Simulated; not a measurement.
# Run report: YTi₁₁O₂₄ (charge −1), field-gradient calculation (part 1 of 2)

System: YTi₁₁O₂₄ (defect cell, 36 atoms in the cell, total charge −1).
Method: DFT, PBE, plane waves, PAW, no spin polarisation.

The structure derives from an entry of the Crystallography Open Database. Some settings of this run were made unusual or wrong on purpose.

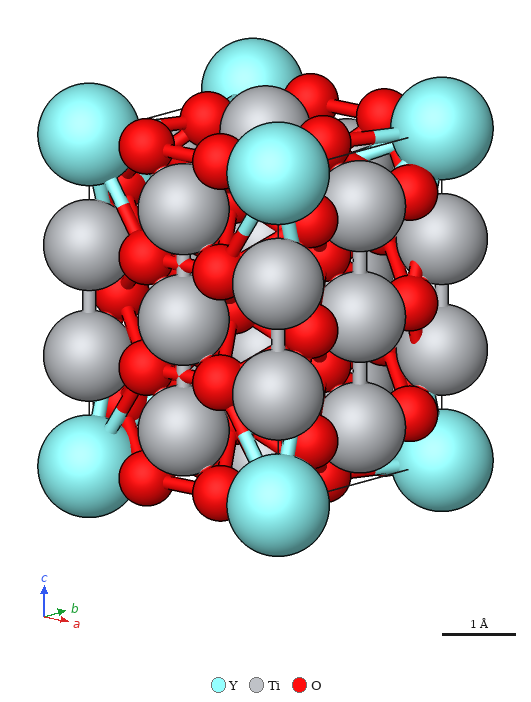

Figure 1. The structure as given in the input (ball-and-stick view of the cell of the calculation, seen at an oblique angle).

What the run reported:

- outcome: converged
- electrons treated: 288
- free energy: −41647.1460 eV
- Fermi energy: 90.078 eV
- pressure: 14327.68 GPa
- field gradient V_zz (10²¹ V/m²): Y −61.06, Ti −25.04, Ti −25.04, Ti 6.67, Ti 11.66, Ti 11.66, Ti −48.64, Ti −12.25 (the first 8 of 36 sites)
- largest force (length of the vector): 93.418 eV/Å
- hardware: 1 thread of Arm Neoverse V2, 24 GiB of memory available, shared host
- wall time: 2.1 min
- peak memory: 0.55 GiB

Diagnosis:

A setting was made wrong on purpose: a lattice far too small (`crystal.lattice`). The atoms are squeezed together and the pressure is enormous. The run converged all the same; its numbers are those of the faulty input and shouldn't be used. The program warns: the field gradients leave out spin–orbit coupling.

The input:
```yaml
crystal:
  lattice:
    - [2.43008662, 2.43008662, 0.0]
    - [-2.43008662, 2.43008662, 0.0]
    - [0.0, 0.0, 4.69496418]
  atoms:
    - { symbol: "Y", position: [0.0, 0.0, 0.0] }
    - { symbol: Ti, position: [0.0, 0.0, 0.3333333333] }
    - { symbol: Ti, position: [0.0, 0.0, 0.6666666667] }
    - { symbol: Ti, position: [0.5, 0.5, 0.0] }
    - { symbol: Ti, position: [0.5, 0.5, 0.3333333333] }
    - { symbol: Ti, position: [0.5, 0.5, 0.6666666667] }
    - { symbol: Ti, position: [0.5, 0.0, 0.1666666667] }
    - { symbol: Ti, position: [0.5, 0.0, 0.5] }
    - { symbol: Ti, position: [0.5, 0.0, 0.8333333333] }
    - { symbol: Ti, position: [0.0, 0.5, 0.1666666667] }
    - { symbol: Ti, position: [0.0, 0.5, 0.5] }
    - { symbol: Ti, position: [0.0, 0.5, 0.8333333333] }
    - { symbol: O, position: [0.30496, 0.0, 0.0] }
    - { symbol: O, position: [0.30496, 0.0, 0.3333333333] }
    - { symbol: O, position: [0.30496, 0.0, 0.6666666667] }
    - { symbol: O, position: [0.80496, 0.5, 0.0] }
    - { symbol: O, position: [0.80496, 0.5, 0.3333333333] }
    - { symbol: O, position: [0.80496, 0.5, 0.6666666667] }
    - { symbol: O, position: [0.5, 0.30496, 0.1666666667] }
    - { symbol: O, position: [0.5, 0.30496, 0.5] }
    - { symbol: O, position: [0.5, 0.30496, 0.8333333333] }
    - { symbol: O, position: [0.0, 0.80496, 0.1666666667] }
    - { symbol: O, position: [0.0, 0.80496, 0.5] }
    - { symbol: O, position: [0.0, 0.80496, 0.8333333333] }
    - { symbol: O, position: [0.69504, 0.0, 0.0] }
    - { symbol: O, position: [0.69504, 0.0, 0.3333333333] }
    - { symbol: O, position: [0.69504, 0.0, 0.6666666667] }
    - { symbol: O, position: [0.19504, 0.5, 0.0] }
    - { symbol: O, position: [0.19504, 0.5, 0.3333333333] }
    - { symbol: O, position: [0.19504, 0.5, 0.6666666667] }
    - { symbol: O, position: [0.5, 0.69504, 0.1666666667] }
    - { symbol: O, position: [0.5, 0.69504, 0.5] }
    - { symbol: O, position: [0.5, 0.69504, 0.8333333333] }
    - { symbol: O, position: [0.0, 0.19504, 0.1666666667] }
    - { symbol: O, position: [0.0, 0.19504, 0.5] }
    - { symbol: O, position: [0.0, 0.19504, 0.8333333333] }
total_charge: -1
kpoints:
  mp_grid: { grid: [3, 3, 2] }
scf:
  occupations: { method: fermi_dirac, width: 0.01 }
  max_iter: 50
hamiltonian:
  xc: pbe
  pseudopotentials: { kind: paw }
output:
  forces: true
  stress: true
  populations: true
  efg:
    quadrupole_moments_barn: { Ti: 0.247, O: -0.02558 }
    contact_densities: true
```

Launch command:
```bash
dft run input.yaml --threads 1 --pin off --max-ram 3072MiB --backend cpu --events-out ev --progress --plain --runs-dir out
```

Output:
```
Y: output.efg is read without spin–orbit coupling, which moves field gradients at and beside such atoms by some per cent and up to a factor of two; PAW files take it under magnetization.noncollinear and magnetization.spin_orbit
Engine: dft, aarch64-unknown-linux-gnu
Pseudopotentials: kind: paw
Pseudopotential: Y, paw, valence charge 11, recommended cutoff 420 eV (normal), Y.paw
Pseudopotential: Ti, paw, valence charge 12, recommended cutoff 420 eV (normal), Ti.paw
Pseudopotential: O, paw, valence charge 6, recommended cutoff 420 eV (normal), O.paw
Functional definition: PBE
  parameter kappa = 0.804
  parameter beta = 0.06672455060314922
  exchange = pbe_x(kappa = kappa, mu = beta*pi^2/3)
  correlation = pbe_c(beta = beta)
Crystal: 36 atoms, lattice volume = 55.451 Å³
Basis set: ecut = 420 eV, 1067 PW (Γ), exchange–correlation on 48×48×64 points (8 copies of the dense FFT grid, shifted against one another)
Bands: 180, of which v1, the nominal top of the filled ones, is band 144 counted from 1 (143 counted from 0)
Symmetry: 8 space group operations
Space group: Pmmm (ITA 47), of the structure as read, at distance tolerance 3.8e-5 Å
k-points: 8 of 18
Non-local potential: Y, projectors of the file, l = 0: 3, l = 1: 2, l = 2: 2, l = 3: 1
Non-local potential: Ti, projectors of the file, l = 0: 3, l = 1: 2, l = 2: 3, l = 3: 1
Non-local potential: O, projectors of the file, l = 0: 2, l = 1: 2, l = 2: 1
PAW form: soft (Blöchl's): semilocal exchange-correlation on the pseudo side does not see the compensation charge
PAW one-centre angular grid: Y, 590 points (default); XC on 64 Gauss nodes
PAW one-centre angular grid: Ti, 590 points (default); XC on 64 Gauss nodes
PAW one-centre angular grid: O, 110 points (default); XC on 64 Gauss nodes
Initial density: superposition of atomic densities (neutral atoms scaled as one to the charged cell's electrons: chi_scale 0, normalization atom), corrected by the library's trained network
Initial wavefunctions: pseudopotential atomic-orbital guess
Functional: x = pbe(κ = 0.804, μ = 0.2195149727645171), c = pbe(β = 0.06672455060314922)
SCF iter   1: F=—  HF=-84858.533867 eV  |F-HF|=—  |Δ(HF+E_count)|=         —  Δρ=1.26e1  dr2=1.93e5  ethr=1.77e-3  ⟨swp⟩=72.6  Hψ=48275  notcnv=19  defer=296
preconditioner: auto → LDOS  [insulator: Δε(μ)=0.105 eV  Ē_g=42.088 eV  σ=0.010 eV  W_gap=0.75  n_scr=36 (ndim 8)  ℏωp=49.9 eV  f_vac=0.208  D(μ)=8.34/eV (n_scr^D=126)  ε∞_Penn≈2.4  β→1.0]
SCF iter   2: F=—  HF=-67062.521093 eV  |F-HF|=—  |Δ(HF+E_count)|=    1.78e4  Δρ=1.19e1  dr2=6.43e4  ethr=1.77e-3  ⟨swp⟩=46.0  Hψ=59552  notcnv=449  defer=286
SCF iter   3: F=—  HF=-45514.081309 eV  |F-HF|=—  |Δ(HF+E_count)|=    2.15e4  Δρ=5.48e0  dr2=1.38e4  ethr=1.77e-3  ⟨swp⟩=33.8  Hψ=36867  notcnv=0  defer=280
SCF iter   4: F=—  HF=-42118.739935 eV  |F-HF|=—  |Δ(HF+E_count)|=    3.40e3  Δρ=2.18e0  dr2=1.95e3  ethr=1.77e-3  ⟨swp⟩=25.0  Hψ=23296  notcnv=0  defer=258
SCF iter   5: F=—  HF=-41699.718825 eV  |F-HF|=—  |Δ(HF+E_count)|=    4.19e2  Δρ=7.72e-1  dr2=2.24e2  ethr=1.77e-3  ⟨swp⟩=15.4  Hψ=12438  notcnv=0  defer=268
SCF iter   6: F=—  HF=-41652.465809 eV  |F-HF|=—  |Δ(HF+E_count)|=    4.73e1  Δρ=3.10e-1  dr2=3.01e1  ethr=1.77e-3  ⟨swp⟩=10.9  Hψ=7698  notcnv=0  defer=269
SCF iter   7: F=—  HF=-41648.552675 eV  |F-HF|=—  |Δ(HF+E_count)|=    3.91e0  Δρ=1.43e-1  dr2=8.07e0  ethr=1.77e-3  ⟨swp⟩=9.2  Hψ=5428  notcnv=0  defer=250
SCF iter   8: F=—  HF=-41647.410970 eV  |F-HF|=—  |Δ(HF+E_count)|=    1.14e0  Δρ=6.31e-2  dr2=1.45e0  ethr=1.77e-3  ⟨swp⟩=5.9  Hψ=2471  notcnv=0  defer=259
SCF iter   9: F=—  HF=-41647.202599 eV  |F-HF|=—  |Δ(HF+E_count)|=   2.08e-1  Δρ=2.95e-2  dr2=3.58e-1  ethr=5.04e-4  ⟨swp⟩=6.4  Hψ=3894  notcnv=0  defer=251
SCF iter  10: F=—  HF=-41647.161550 eV  |F-HF|=—  |Δ(HF+E_count)|=   4.10e-2  Δρ=1.58e-2  dr2=9.49e-2  ethr=1.24e-4  ⟨swp⟩=6.0  Hψ=3666  notcnv=0  defer=252
SCF iter  11: F=—  HF=-41647.149607 eV  |F-HF|=—  |Δ(HF+E_count)|=   1.19e-2  Δρ=9.01e-3  dr2=2.63e-2  ethr=3.29e-5  ⟨swp⟩=6.0  Hψ=3186  notcnv=0  defer=253
SCF iter  12: F=—  HF=-41647.147516 eV  |F-HF|=—  |Δ(HF+E_count)|=   2.09e-3  Δρ=5.36e-3  dr2=7.91e-3  ethr=9.14e-6  ⟨swp⟩=7.2  Hψ=5030  notcnv=0  defer=246
SCF iter  13: F=—  HF=-41647.146940 eV  |F-HF|=—  |Δ(HF+E_count)|=   5.75e-4  Δρ=2.63e-3  dr2=2.24e-3  ethr=2.75e-6  ⟨swp⟩=7.5  Hψ=6120  notcnv=0  defer=238
SCF iter  14: F=—  HF=-41647.146781 eV  |F-HF|=—  |Δ(HF+E_count)|=   1.59e-4  Δρ=1.54e-3  dr2=6.08e-4  ethr=7.78e-7  ⟨swp⟩=8.8  Hψ=8803  notcnv=0  defer=234
SCF iter  15: F=—  HF=-41647.146729 eV  |F-HF|=—  |Δ(HF+E_count)|=   5.17e-5  Δρ=7.99e-4  dr2=1.88e-4  ethr=2.11e-7  ⟨swp⟩=14.0  Hψ=13376  notcnv=2  defer=232
SCF iter  16: F=—  HF=-41647.146732 eV  |F-HF|=—  |Δ(HF+E_count)|=   3.03e-6  Δρ=5.59e-4  dr2=8.06e-5  ethr=6.54e-8  ⟨swp⟩=13.0  Hψ=11848  notcnv=1  defer=232
SCF iter  17: F=—  HF=-41647.145967 eV  |F-HF|=—  |Δ(HF+E_count)|=   7.65e-4  Δρ=3.50e-4  dr2=5.16e-5  ethr=2.80e-8  ⟨swp⟩=10.9  Hψ=8816  notcnv=1  defer=229
SCF iter  18: F=—  HF=-41647.145935 eV  |F-HF|=—  |Δ(HF+E_count)|=   3.22e-5  Δρ=1.72e-4  dr2=1.09e-5  ethr=1.79e-8  ⟨swp⟩=10.1  Hψ=3597  notcnv=1  defer=228
SCF iter  19: F=—  HF=-41647.145962 eV  |F-HF|=—  |Δ(HF+E_count)|=   2.74e-5  Δρ=8.84e-5  dr2=3.80e-6  ethr=3.78e-9  ⟨swp⟩=17.0  Hψ=8423  notcnv=0  defer=227
SCF iter  20: F=—  HF=-41647.145960 eV  |F-HF|=—  |Δ(HF+E_count)|=   2.68e-6  Δρ=4.88e-5  dr2=1.21e-6  ethr=1.32e-9  ⟨swp⟩=10.9  Hψ=6874  notcnv=0  defer=227
SCF iter  21: F=—  HF=-41647.145960 eV  |F-HF|=—  |Δ(HF+E_count)|=   4.58e-7  Δρ=2.82e-5  dr2=4.01e-7  ethr=4.19e-10  ⟨swp⟩=13.5  Hψ=6109  notcnv=1  defer=227
SCF iter  22: F=-41647.145960 eV  HF=-41647.145960 eV  |F-HF|=9.01e-8  |Δ(HF+E_count)|=   2.23e-7  Δρ=1.41e-5  dr2=9.50e-8  ethr=3.47e-11  ⟨swp⟩=73.4  Hψ=38228  notcnv=0
SCF 1 converged in 22 iterations: F = -41647.145960 eV  dr2 = 9.50e-8
  greatest PAW one-centre occupation: 1.323 electrons in one spin orbital (limit 2), on the Ti atom at site 2 (counted from 0), in its partial waves of l = 1
```

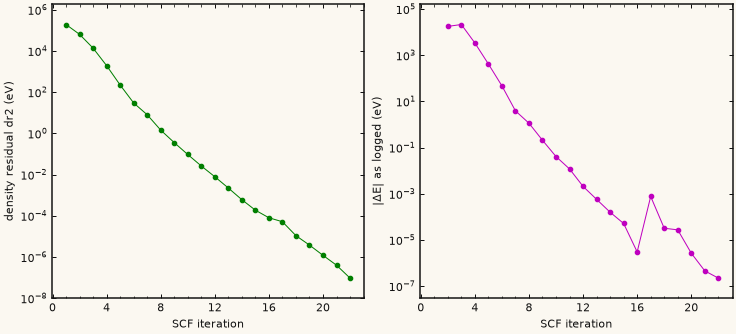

Figure 2. Convergence of the self-consistent field: density residual dr2 and size of the energy change against the SCF iteration. The residual falls at every step.

```
SCF converged after 22 iterations
Free energy (F): -41647.145960 eV
Harris-Foulkes:  -41647.145960 eV  (|F-HF|=9.01e-8)
Internal energy: -41647.139493 eV  (E = F + TS)
E sigma→0 (E₀):  -41647.142727 eV
Entropy (-TS):   -0.006467 eV (-0.180 meV/atom)
Fermi energy:    90.077509 eV
--- Per-component energies (eV) ---
  E_band       = 15029.581360
  E_kinetic    = 11271.583416
  E_local      = 3792.527935  (includes V_loc(G=0)·N_el)
  E_nonlocal   = 4485.872936
  E_hartree    = 2708.313093
  E_xc         = -3186.745111
  E_vxc        = -4051.273015  (∫ρ·V_xc dr)
  E_paw        = -20265.137057  (= ΣΔE_a)
  E_vpaw       = -5885.857986  (= ΣTr[D̂ρ^β])
  E_aug_tail   = 0.100387  (compensation charges beyond the density's cutoff)
  E_ewald      = -40453.655090
  E_smearing   = -0.006467  (= −TS)
  E_closure    = 0.000000  (closes the sum)
  E_deformation_potential = -130.115212  (in the stress; not in F)
  Σ components = -41647.145960   (vs F -41647.145960, Δ=0.00e0)
--- Forces (eV/Å), atoms counted from 1 ---
  atom   1  Y     -0.00000000    -0.00000000     0.00000000
  atom   2  Ti     0.00000000     0.00000000    35.74010783
  atom   3  Ti    -0.00000000     0.00000000   -35.74010783
  atom   4  Ti     0.00000000     0.00000000     0.00000000
  atom   5  Ti     0.00000000     0.00000000    -0.26886825
  atom   6  Ti     0.00000000     0.00000000     0.26886825
  atom   7  Ti     0.00000000     0.00000000     8.61176741
  atom   8  Ti    -0.00000000     0.00000000     0.00000000
  atom   9  Ti     0.00000000     0.00000000    -8.61176741
  atom  10  Ti     0.00000000     0.00000000     7.96983968
  atom  11  Ti    -0.00000000    -0.00000000     0.00000000
  atom  12  Ti     0.00000000     0.00000000    -7.96983968
  atom  13  O    -16.81411978   -16.81411978     0.00000000
  atom  14  O    -43.59084904   -43.59084904     4.24153612
  atom  15  O    -43.59084904   -43.59084904    -4.24153612
  atom  16  O    -42.18398175   -42.18398175     0.00000000
  atom  17  O    -40.91387257   -40.91387257     0.21432802
  atom  18  O    -40.91387257   -40.91387257    -0.21432802
  atom  19  O     43.49565980   -43.49565980    -0.79935275
  atom  20  O     42.29651055   -42.29651055     0.00000000
  atom  21  O     43.49565980   -43.49565980     0.79935275
  atom  22  O     64.24389985   -64.24389985    21.73531607
  atom  23  O     45.63253375   -45.63253375     0.00000000
  atom  24  O     64.24389985   -64.24389985   -21.73531607
  atom  25  O     16.81411978    16.81411978     0.00000000
  atom  26  O     43.59084904    43.59084904     4.24153612
  atom  27  O     43.59084904    43.59084904    -4.24153612
  atom  28  O     42.18398175    42.18398175     0.00000000
  atom  29  O     40.91387257    40.91387257     0.21432802
  atom  30  O     40.91387257    40.91387257    -0.21432802
  atom  31  O    -43.49565980    43.49565980    -0.79935275
  atom  32  O    -42.29651055    42.29651055     0.00000000
  atom  33  O    -43.49565980    43.49565980     0.79935275
  atom  34  O    -64.24389985    64.24389985    21.73531607
  atom  35  O    -45.63253375    45.63253375     0.00000000
  atom  36  O    -64.24389985    64.24389985   -21.73531607
  max |Σ_I F_I| component: 1.56e-13 eV/Å
--- Stress (GPa, compression-positive) ---
    13140.901421    -108.500957       0.000000
     -108.500957   13140.901421       0.000000
        0.000000       0.000000   16701.231371
  P = ⅓ Tr σ = 14327.6781 GPa (143276.781 kbar)
--- PAW observables at the nuclei: V_zz in 10²¹ V/m², potentials from the cell's mean, atoms counted from 1 ---
  atom   1  Y  V_zz =   -61.059089   η = 0.0072   by run symmetry: allowed
            electrostatic potential = -5799.690952 V   contact ρ = none
  atom   2  Ti V_zz =   -25.044818   η = 0.0947   by run symmetry: allowed   C_q = -149.5785 MHz
            electrostatic potential = -2617.007402 V   contact ρ = none
  atom   3  Ti V_zz =   -25.044818   η = 0.0947   by run symmetry: allowed   C_q = -149.5785 MHz
            electrostatic potential = -2617.007402 V   contact ρ = none
  atom   4  Ti V_zz =    +6.674139   η = 0.9643   by run symmetry: allowed   C_q = +39.8609 MHz
            electrostatic potential = -2616.171250 V   contact ρ = none
  atom   5  Ti V_zz =   +11.662500   η = 0.2420   by run symmetry: allowed   C_q = +69.6535 MHz
            electrostatic potential = -2616.547151 V   contact ρ = none
  atom   6  Ti V_zz =   +11.662500   η = 0.2420   by run symmetry: allowed   C_q = +69.6535 MHz
            electrostatic potential = -2616.547151 V   contact ρ = none
  atom   7  Ti V_zz =   -48.636477   η = 0.3197   by run symmetry: allowed   C_q = -290.4781 MHz
            electrostatic potential = -2617.242475 V   contact ρ = none
  atom   8  Ti V_zz =   -12.250563   η = 0.3418   by run symmetry: allowed   C_q = -73.1657 MHz
            electrostatic potential = -2615.738069 V   contact ρ = none
  atom   9  Ti V_zz =   -48.636477   η = 0.3197   by run symmetry: allowed   C_q = -290.4781 MHz
            electrostatic potential = -2617.242475 V   contact ρ = none
  atom  10  Ti V_zz =   -34.751522   η = 0.1211   by run symmetry: allowed   C_q = -207.5512 MHz
            electrostatic potential = -2617.316605 V   contact ρ = none
  atom  11  Ti V_zz =    -7.128277   η = 0.5858   by run symmetry: allowed   C_q = -42.5732 MHz
            electrostatic potential = -2616.008041 V   contact ρ = none
  atom  12  Ti V_zz =   -34.751522   η = 0.1211   by run symmetry: allowed   C_q = -207.5512 MHz
            electrostatic potential = -2617.316605 V   contact ρ = none
  atom  13  O  V_zz =   +26.043568   η = 0.8984   by run symmetry: allowed   C_q = -16.1085 MHz
            electrostatic potential = -689.835713 V   contact ρ = 2164.188696 e/Å³
  atom  14  O  V_zz =   -34.051852   η = 0.6134   by run symmetry: allowed   C_q = +21.0618 MHz
            electrostatic potential = -690.534292 V   contact ρ = 2164.010805 e/Å³
  atom  15  O  V_zz =   -34.051852   η = 0.6134   by run symmetry: allowed   C_q = +21.0618 MHz
            electrostatic potential = -690.534292 V   contact ρ = 2164.010805 e/Å³
  atom  16  O  V_zz =   -30.925585   η = 0.7073   by run symmetry: allowed   C_q = +19.1281 MHz
            electrostatic potential = -690.173585 V   contact ρ = 2163.954226 e/Å³
  atom  17  O  V_zz =   -33.771683   η = 0.6052   by run symmetry: allowed   C_q = +20.8885 MHz
            electrostatic potential = -690.602612 V   contact ρ = 2164.737652 e/Å³
  atom  18  O  V_zz =   -33.771683   η = 0.6052   by run symmetry: allowed   C_q = +20.8885 MHz
            electrostatic potential = -690.602612 V   contact ρ = 2164.737652 e/Å³
  atom  19  O  V_zz =   -33.012033   η = 0.6738   by run symmetry: allowed   C_q = +20.4187 MHz
            electrostatic potential = -690.228917 V   contact ρ = 2164.746350 e/Å³
  atom  20  O  V_zz =   -34.025374   η = 0.6884   by run symmetry: allowed   C_q = +21.0454 MHz
            electrostatic potential = -690.796191 V   contact ρ = 2164.047428 e/Å³
  atom  21  O  V_zz =   -33.012033   η = 0.6738   by run symmetry: allowed   C_q = +20.4187 MHz
            electrostatic potential = -690.228917 V   contact ρ = 2164.746350 e/Å³
  atom  22  O  V_zz =   -26.579519   η = 0.2570   by run symmetry: allowed   C_q = +16.4400 MHz
            electrostatic potential = -690.897713 V   contact ρ = 2167.205033 e/Å³
  atom  23  O  V_zz =   -33.750003   η = 0.6947   by run symmetry: allowed   C_q = +20.8751 MHz
            electrostatic potential = -691.012206 V   contact ρ = 2164.116384 e/Å³
```
